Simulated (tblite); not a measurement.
C2H7AsSi2: property calculation

C2H7AsSi2, SMILES [SiH3]C#C[SiH2][AsH2], computed with GFN2-xTB, R-SCC (tblite 0.8.0).

The geometry comes from this level: GFN2-xTB.

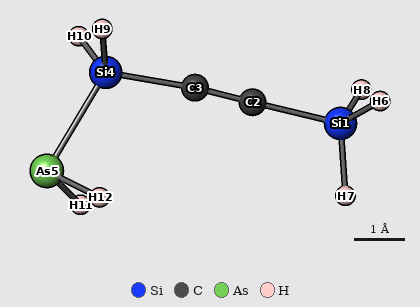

**Figure 1.** The structure (ball-and-stick view, seen at a tilt; atoms are numbered from 1 in the order of the input).

Input (run.py):
```python
"""GFN2-xTB single point with population analysis"""
import json
import numpy as np
from tblite.interface import Calculator

symbols = ["Si", "C", "C", "Si", "As", "H", "H", "H", "H", "H", "H", "H"]
numbers = np.array([14, 6, 6, 14, 33, 1, 1, 1, 1, 1, 1, 1])
positions = np.array([  # bohr
    [-3.624022, -2.585334, 3.200818],
    [-1.043148, -0.738354, 1.740268],
    [0.650482, 0.487814, 0.805874],
    [3.152233, 2.279652, -0.864058],
    [2.812083, 1.930317, -5.248128],
    [-5.409398, -0.814037, 4.359882],
    [-4.867746, -4.055409, 1.208612],
    [-2.524145, -4.265093, 5.107684],
    [2.922745, 4.936286, -0.058827],
    [5.598295, 1.278589, 0.015685],
    [2.316332, -0.858692, -5.099483],
    [0.016289, 2.404242, -5.168306],
])

tb = Calculator("GFN2-xTB", numbers, positions, charge=0, uhf=0)
tb.add("bond-orders")
tb.add("molecular-multipoles")
res = tb.singlepoint()

thr = 0.2
print(f"E(total): {res.get('energy'):.8f} Eh")
eps = np.atleast_2d(res.get("orbital-energies")) * 27.211386
occ = np.atleast_2d(res.get("orbital-occupations"))
filled = occ.sum(axis=0) if eps.shape[0] == 1 else occ[0]
homo = np.nonzero(filled > 0.5)[0].max()
print(f"HOMO {eps[0, homo]:.4f} eV")
if homo + 1 < eps.shape[1]:
    print(f"LUMO {eps[0, homo + 1]:.4f} eV, gap {eps[0, homo + 1] - eps[0, homo]:.4f} eV")
mu = res.get("dipole") * 2.541746
print(f"Dipole moment: {np.linalg.norm(mu):.4f} D, components " + " ".join(f"{c:.4f}" for c in mu))
q = res.get("charges")
print("atom     charge    atomic energy/Eh")
for i, (s, e) in enumerate(zip(symbols, res.get("energies"))):
    print(f"{s:<2}{i + 1:<3} {q[i]:9.4f} {e:14.6f}")
bo = res.get("bond-orders")
bo = bo[..., 0] if bo.ndim == 3 else bo
print("Wiberg-Mayer bond orders above {}:".format(thr))
for i in range(len(symbols)):
    for k in range(i):
        if bo[i, k] > thr:
            print(f"  {symbols[k]}{k + 1}-{symbols[i]}{i + 1}  {bo[i, k]:.3f}")
print("traceless quadrupole (xx xy yy xz yz zz, e bohr^2):", np.round(res.get("quadrupole"), 4))
out = {k: np.asarray(res.get(k)).tolist() for k in ("energy", "gradient", "charges", "dipole", "orbital-energies", "orbital-occupations", "bond-orders", "energies", "quadrupole")}
out.update(symbols=symbols, positions=(positions * 0.529177210903).tolist())
json.dump(out, open("results.json", "w"))
```

Launch command:
```bash
python run.py
```

Log:
```
------------------------------------------------------------
  cycle        total energy    energy error   density error
------------------------------------------------------------
      1     -13.37161237050  -1.3568432E+01   3.4575338E-01
      2     -13.56397831610  -1.9236595E-01   1.7873051E-01
      3     -13.59612964971  -3.2151334E-02   1.0491892E-01
      4     -13.57982677863   1.6302871E-02   5.2764119E-02
      5     -13.59631432938  -1.6487551E-02   2.6997176E-02
      6     -13.60228384105  -5.9695117E-03   1.4764090E-02
      7     -13.60272012128  -4.3628023E-04   3.2801634E-03
      8     -13.60273897139  -1.8850104E-05   2.2661488E-03
      9     -13.60274182391  -2.8525249E-06   1.1787269E-03
     10     -13.60274420746  -2.3835478E-06   3.3554450E-04
     11     -13.60274435286  -1.4540027E-07   1.9758587E-04
     12     -13.60274436765  -1.4787933E-08   7.3162011E-05
     13     -13.60274437860  -1.0956564E-08   1.7748998E-05
------------------------------------------------------------

 total:                                   0.011 sec
E(total): -13.60274438 Eh
HOMO -9.9493 eV
LUMO -6.3174 eV, gap 3.6319 eV
Dipole moment: 0.4370 D, components -0.2200 -0.1502 0.3463
atom     charge    atomic energy/Eh
Si1      0.4515      -1.735181
C 2     -0.1251      -2.096867
C 3     -0.1241      -2.095504
Si4      0.4438      -1.697846
As5     -0.0010      -2.457701
H 6     -0.1077      -0.509951
H 7     -0.1082      -0.509913
H 8     -0.1076      -0.509977
H 9     -0.1065      -0.509274
H 10    -0.1070      -0.509434
H 11    -0.0539      -0.485503
H 12    -0.0542      -0.485593
Wiberg-Mayer bond orders above 0.2:
  Si1-C2  0.937
  C2-C3  2.825
  C3-Si4  0.931
  Si4-As5  0.946
  Si1-H6  0.892
  Si1-H7  0.892
  Si1-H8  0.892
  Si4-H9  0.853
  Si4-H10  0.853
  As5-H11  0.982
  As5-H12  0.982
traceless quadrupole (xx xy yy xz yz zz, e bohr^2): [ 2.5156  3.8738  1.7891 -2.6005 -2.079  -4.3047]
```

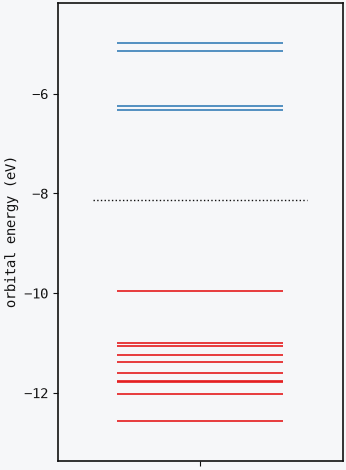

**Figure 2.** Orbital energies near the frontier; the dotted line parts filled from empty levels, and levels within 0.02 eV of each other stand side by side. Highest filled −9.95 eV, lowest empty −6.32 eV, 3.63 eV apart.

Summary:

```csv
quantity,value
outcome,converged
total energy,−13.602744 hartree
basis functions,42
largest force,0.017 eV/Å
HOMO,−9.95 eV
LUMO,−6.32 eV
dipole moment,0.44 D
hardware,"1 thread of AMD EPYC (Zen 3), 176 GiB of memory available, shared host"
peak memory,0.065 GiB
```

Run time: the tblite run behind this (12 atoms in its input) took 0.2 s of wall time on one thread of AMD EPYC 7R43 (Zen 3). The machine was shared with other jobs, which can slow a run.
